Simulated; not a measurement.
# States layer by layer in S/Fe(110)

The density of states of S/Fe(110), projected onto the atoms of each layer (RPBE, 7 × 7 k-points in the plane). Symbols along the top name the layers, the dashed line is the Fermi level. The brightest or darkest 1 % of values share one colour.

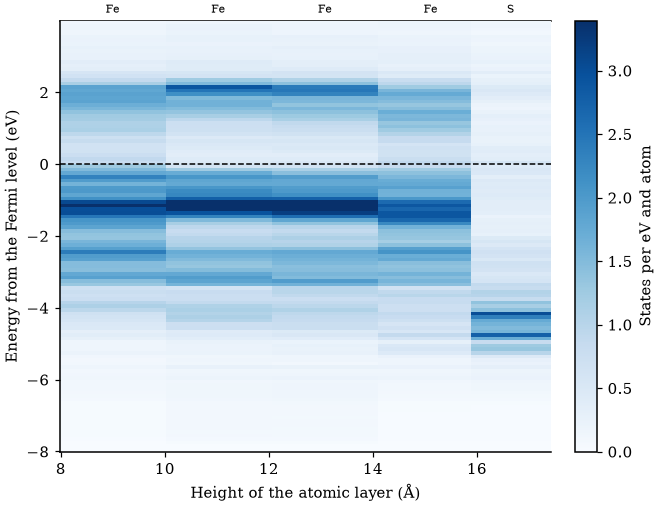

The filled S states in this window gather around −4.5 eV: 52 % of them lie within 0.75 eV of it. Within 1 eV of the Fermi level the Fe layer at 9.0 Å has the most states, 1.32 per eV and atom, and the S layer at 16.7 Å (one atom a cell, where full layers have four) the fewest, 0.39. There is one S atom to 23.3 Å² of surface. S sits on the upper face alone. The lower face is bare.

Unless a measurement is named, the values are calculated.

Cost of the run (relaxation of atoms and DOS, RPBE, spin-polarised, Fe16S, 17 atoms, k-mesh 7×7×1, cutoff 420 eV): 18 min of wall time on 4 threads of Arm Neoverse V1, shared host.
